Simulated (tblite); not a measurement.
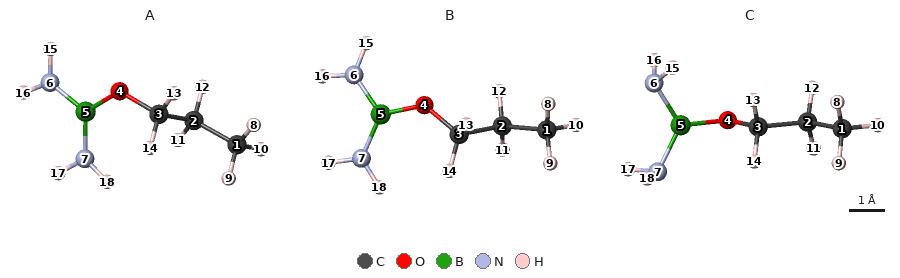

3 geometries from one relaxation of C3H11BN2O, in shuffled order. A ball-and-stick model, seen face on.

Theory: GFN2-xTB geometry optimisation, gas phase (tblite 0.8.0). 

Put them in the order of the run, from the start to the converged end.

C, B, A. They are steps 0, 40, 175, at +2.055 eV, +0.151 eV relative to the last. After 175 geometry steps the energy has fallen by 2.055 eV. The atom that moves furthest after the best rigid fit is H18 (1.90 Å). Largest moves by element: H 1.90 Å, O 1.72 Å, C 0.93 Å, N 0.89 Å, B 0.49 Å. Near-neighbour distances that change, for instance: B5–N6 1.527 → 1.412 Å, B5–N7 1.517 → 1.418 Å, O4–B5 1.468 → 1.377 Å, N6–H16 1.056 → 1.002 Å. Bond angles that change, for instance: B5–N6–H16 106.3° → 124.4°, B5–N7–H18 107.9° → 123.6°, B5–N7–H17 107.1° → 122.2°. Groups turn about C3–O4 by about 105°, O4–B5 by about 90°.

The GFN2-xTB geometry optimisation behind this (18 atoms in its input) took 3.1 s of wall time on one thread of Intel Xeon at 2.5 GHz, with a peak memory of 0.18 GiB. The host was shared, so the time is rough.
